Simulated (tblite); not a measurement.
**IPEA1-xTB run of CH7B2FSi (SMILES BCB[SiH2]F)**

What is the vertical singlet–triplet gap of CH7B2FSi at IPEA1-xTB? The job is set up through a Python script.

Program for the calculation: tblite 0.8.0.

33 further runs of the same task are left out: 33 set aside as unsound or not needed.

## Step 1: Starting point

CH7B2FSi has 12 atoms, charge 0, and is taken as a singlet. SMILES: `BCB[SiH2]F`. The coordinates come from a PBE0-D4/def2-TZVP relaxation. This is one conformer, not always the lowest.

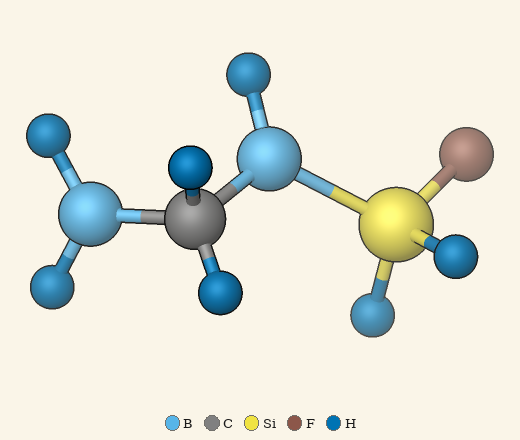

The structure, seen from a chosen angle (boron blue, carbon grey, silicon yellow, fluorine brown, hydrogen blue).

## Step 2: Energy and gradient at IPEA1-xTB

Input file xtb_job.py:

```python
"""IPEA1-xTB energy and gradient"""
import json
import numpy as np
from tblite.interface import Calculator

symbols = ["B", "C", "B", "Si", "F", "H", "H", "H", "H", "H", "H", "H"]
numbers = np.array([5, 6, 5, 14, 9, 1, 1, 1, 1, 1, 1, 1])
positions = np.array([  # bohr
    [-0.182925, 2.986523, 2.746717],
    [0.556146, 0.247176, 2.030133],
    [1.021397, 0.145320, -0.872676],
    [-0.793496, -2.473085, -2.933233],
    [-0.133604, -2.389748, -5.896701],
    [-2.259734, 3.479175, 3.493348],
    [1.322619, 4.652884, 2.487824],
    [-0.647420, -1.241928, 2.790748],
    [2.529209, 0.040251, 2.693616],
    [2.463636, 1.628566, -1.792594],
    [-0.151745, -5.052750, -2.001787],
    [-3.578763, -2.126887, -2.681143],
])

tb = Calculator("IPEA1-xTB", numbers, positions, charge=0, uhf=0)
tb.set("accuracy", 0.1)
tb.add("spin-polarization", 1.0)
sp = tb.singlepoint()

print(f"Energy: {sp.get('energy') * 27.211386:.8f} eV")
eps = np.atleast_2d(sp.get("orbital-energies")) * 27.211386
occ = np.atleast_2d(sp.get("orbital-occupations"))
filled = occ.sum(axis=0) if eps.shape[0] == 1 else occ[0]
homo = np.nonzero(filled > 0.5)[0].max()
print("  MO   occupation   energy/eV")
for i in range(max(0, homo - 4), min(eps.shape[1], homo + 5)):
    print(f"{i + 1:4d} {filled[i]:10.4f} {eps[0, i]:12.4f}")
mu = sp.get("dipole") * 2.541746
print(f"dipole: {np.linalg.norm(mu):.4f} D, components " + " ".join(f"{c:.4f}" for c in mu))
q = sp.get("charges")
g = sp.get("gradient")
print("atom     charge      dE/dx        dE/dy        dE/dz   (Eh/bohr)")
for i, s in enumerate(symbols):
    print(f"{s:<2}{i + 1:<3} {q[i]:9.4f} {g[i, 0]:12.7f} {g[i, 1]:12.7f} {g[i, 2]:12.7f}")
print(f"gradient norm {np.linalg.norm(g):.6f} Eh/bohr")
out = {k: np.asarray(sp.get(k)).tolist() for k in ("energy", "gradient", "charges", "dipole", "orbital-energies", "orbital-occupations")}
out.update(symbols=symbols, positions=(positions * 0.529177210903).tolist())
json.dump(out, open("results.json", "w"))
```

Started as:

```console
$ python xtb_job.py
```

Standard output:

```text
------------------------------------------------------------
  cycle        total energy    energy error   density error
------------------------------------------------------------
      1     -16.77648066544  -1.6968262E+01   3.5769284E-01
      2     -16.85443444004  -7.7953775E-02   2.1325899E-01
      3     -16.81439505790   4.0039382E-02   8.7470434E-02
      4     -16.86498707560  -5.0592018E-02   1.6519371E-02
      5     -16.86858502632  -3.5979507E-03   2.2534970E-03
      6     -16.86860979313  -2.4766812E-05   8.7887554E-04
      7     -16.86861337813  -3.5850046E-06   4.2018187E-04
      8     -16.86861404240  -6.6426326E-07   1.3303788E-04
      9     -16.86861409601  -5.3616112E-08   2.0295442E-05
     10     -16.86861409850  -2.4873081E-09   9.4305949E-06
     11     -16.86861409955  -1.0556178E-09   8.4762625E-07
------------------------------------------------------------

 total:                                   0.088 sec
Energy: -459.01836955 eV
  MO   occupation   energy/eV
  10     1.0000     -14.5915
  11     1.0000     -14.2859
  12     1.0000     -13.8502
  13     1.0000     -13.2296
  14     1.0000     -12.2419
  15     0.0000      -9.2255
  16     0.0000      -7.8353
  17     0.0000      -6.0431
  18     0.0000      -5.7034
dipole: 2.2730 D, components 0.8011 -0.9117 1.9219
atom     charge      dE/dx        dE/dy        dE/dz   (Eh/bohr)
B 1     -0.0336    0.0061967   -0.0198768   -0.0041181
C 2     -0.0656   -0.0025477   -0.0026239   -0.0178535
B 3     -0.0460   -0.0019419    0.0030761    0.0335648
Si4      0.2617    0.0136083    0.0158557   -0.0024632
F 5     -0.1550    0.0041307    0.0019434   -0.0129603
H 6     -0.0187   -0.0059752    0.0025772    0.0022775
H 7     -0.0218    0.0041955    0.0051734   -0.0022323
H 8      0.0625   -0.0002483    0.0042011   -0.0025895
H 9      0.1123   -0.0017610    0.0045184   -0.0031383
H 10    -0.0103   -0.0001907   -0.0005454   -0.0061406
H 11    -0.0448    0.0072610   -0.0197418    0.0107542
H 12    -0.0408   -0.0227273    0.0054426    0.0048993
gradient norm 0.062248 Eh/bohr
```

Wall time 0.78 s (1 thread of Intel Xeon at 2.50GHz (Skylake/Cascade Lake), shared host).

## Step 3: The triplet

Input file calc.py:

```python
"""IPEA1-xTB energy and gradient"""
import json
import numpy as np
from tblite.interface import Calculator
from tblite.interface import symbols_to_numbers

geometry = """
B     -0.096800     1.580400     1.453500
C      0.294300     0.130800     1.074300
B      0.540500     0.076900    -0.461800
Si    -0.419900    -1.308700    -1.552200
F     -0.070700    -1.264600    -3.120400
H     -1.195800     1.841100     1.848600
H      0.699900     2.462200     1.316500
H     -0.342600    -0.657200     1.476800
H      1.338400     0.021300     1.425400
H      1.303700     0.861800    -0.948600
H     -0.080300    -2.673800    -1.059300
H     -1.893800    -1.125500    -1.418800
"""
lines = [l.split() for l in geometry.strip().splitlines()]
symbols = [l[0] for l in lines]
numbers = np.array(symbols_to_numbers(symbols))
positions = np.array([l[1:4] for l in lines], float) / 0.529177210903

calc = Calculator("IPEA1-xTB", numbers, positions, charge=0, uhf=2)
calc.set("accuracy", 0.1)
calc.add("spin-polarization", 1.0)
wfn = calc.singlepoint()

print(f"total energy: {wfn.get('energy') * 27.211386:.8f} eV")
eps = np.atleast_2d(wfn.get("orbital-energies")) * 27.211386
occ = np.atleast_2d(wfn.get("orbital-occupations"))
filled = occ.sum(axis=0) if eps.shape[0] == 1 else occ[0]
homo = np.nonzero(filled > 0.5)[0].max()
print("  MO   occupation   energy/eV")
for i in range(max(0, homo - 4), min(eps.shape[1], homo + 5)):
    print(f"{i + 1:4d} {filled[i]:10.4f} {eps[0, i]:12.4f}")
mu = wfn.get("dipole") * 2.541746
print(f"|mu|: {np.linalg.norm(mu):.4f} D, components " + " ".join(f"{c:.4f}" for c in mu))
q = wfn.get("charges")
g = wfn.get("gradient")
print("atom     charge      dE/dx        dE/dy        dE/dz   (Eh/bohr)")
for i, s in enumerate(symbols):
    print(f"{s:<2}{i + 1:<3} {q[i]:9.4f} {g[i, 0]:12.7f} {g[i, 1]:12.7f} {g[i, 2]:12.7f}")
print(f"gradient norm {np.linalg.norm(g):.6f} Eh/bohr")
out = {k: np.asarray(wfn.get(k)).tolist() for k in ("energy", "gradient", "charges", "dipole", "orbital-energies", "orbital-occupations")}
out.update(symbols=symbols, positions=(positions * 0.529177210903).tolist())
json.dump(out, open("results.json", "w"))
```

Started as:

```console
$ python calc.py
```

Standard output:

```text
------------------------------------------------------------
  cycle        total energy    energy error   density error
------------------------------------------------------------
      1     -16.69277504624  -1.6884556E+01   3.9580282E-01
      2     -16.75272399703  -5.9948951E-02   2.3169050E-01
      3     -16.70188418464   5.0839812E-02   8.7987784E-02
      4     -16.76012884915  -5.8244665E-02   1.8150274E-02
      5     -16.76424441851  -4.1155694E-03   5.2448345E-03
      6     -16.76424330240   1.1161117E-06   3.2476855E-03
      7     -16.76427777070  -3.4468301E-05   1.1037794E-03
      8     -16.76428261069  -4.8399874E-06   3.1211327E-04
      9     -16.76428271793  -1.0724063E-07   1.1984821E-04
     10     -16.76428278453  -6.6601160E-08   7.5062512E-05
     11     -16.76428279906  -1.4529611E-08   1.6953995E-05
     12     -16.76428279945  -3.8970072E-10   6.2257261E-06
     13     -16.76428279951  -6.0680350E-11   3.2000036E-06
     14     -16.76428279959  -7.6227025E-11   1.0142813E-06
------------------------------------------------------------

 total:                                   0.043 sec
total energy: -456.17937027 eV
  MO   occupation   energy/eV
  11     1.0000     -14.0454
  12     1.0000     -13.5843
  13     1.0000     -13.4016
  14     1.0000     -12.2286
  15     1.0000      -9.0697
  16     0.0000      -7.5560
  17     0.0000      -5.8271
  18     0.0000      -5.7148
  19     0.0000      -4.9120
|mu|: 2.7945 D, components -0.1402 -2.7144 0.6491
atom     charge      dE/dx        dE/dy        dE/dz   (Eh/bohr)
B 1     -0.0538    0.0168528   -0.0243765    0.0064283
C 2     -0.0567   -0.0173037    0.0160179   -0.0297010
B 3     -0.1251    0.0038016   -0.0119238    0.0422646
Si4      0.3245    0.0088914    0.0013146   -0.0058056
F 5     -0.1533    0.0030770    0.0014501   -0.0180491
H 6     -0.0291   -0.0044041    0.0019054    0.0030666
H 7     -0.0315    0.0038519    0.0062185   -0.0032821
H 8      0.0661    0.0000196    0.0018675   -0.0074879
H 9      0.0791   -0.0003286    0.0122785   -0.0109804
H 10     0.0156    0.0027254    0.0113310    0.0086810
H 11    -0.0199    0.0023087   -0.0190055    0.0097039
H 12    -0.0160   -0.0194921    0.0029224    0.0051617
gradient norm 0.079165 Eh/bohr
```

Wall time 1.2 s (1 thread of Intel Xeon at 2.50GHz (Skylake/Cascade Lake), shared host).

## Step 4: Summary of results

At IPEA1-xTB:

| quantity | value |
| --- | --- |
| singlet: total energy | -16.86861 Eh |
| singlet: dipole moment | 2.27 D |
| singlet: HOMO energy | -12.24 eV |
| singlet: LUMO energy | -9.23 eV |
| singlet: HOMO–LUMO gap | 3.02 eV |
| singlet: largest force on an atom | 1.736 eV/Å |
| triplet: total energy | -16.76428 Eh |
| triplet: dipole moment | 2.79 D |
| triplet: HOMO energy (as the program lists it) | -9.07 eV |
| triplet: LUMO energy (as the program lists it) | -7.56 eV |
| triplet: largest force on an atom | 2.267 eV/Å |
| vertical energy of the triplet above the singlet | 2.839 eV |

What this shows: At this shape the triplet lies 2.84 eV (274 kJ/mol) above the singlet. The largest force (singlet) is 1.74 eV/Å: the shape isn't a stationary point for this species at this level.
